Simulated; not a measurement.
# The crystal structure of ZnH₂

ZnH₂ in the trigonal space group P3̄m1, with a = 2.737 Å and c = 4.312 Å. Cell and atoms were relaxed with PBEsol.

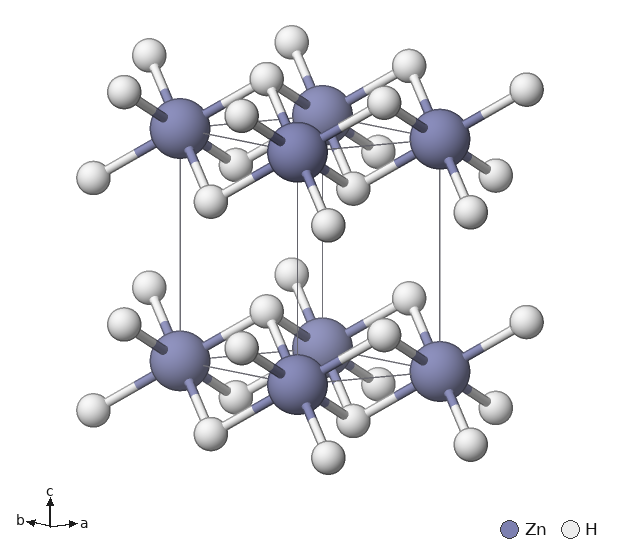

Thin lines mark the conventional cell. Atoms beyond the cell are drawn where they complete the neighbours of those inside.

Around each Zn lie six H, at the corners of an octahedron, 1.86 Å away. The ZnH₆ octahedra share edges with one another. Each H is bound to three Zn. The bonds drawn link the atoms into layers; none run from one layer to the next.

The conventional cell holds 1 formula unit in 28.0 Å³, which makes a density of 4.00 g/cm³. The structure was constructed for the calculation and doesn't come from an experiment.

The run (cell relaxation, PBEsol, ZnH2, 3 atoms, k-mesh 12×12×6, cutoff 420 eV) took 5.5 s on 4 threads of Arm Neoverse N1, shared host.
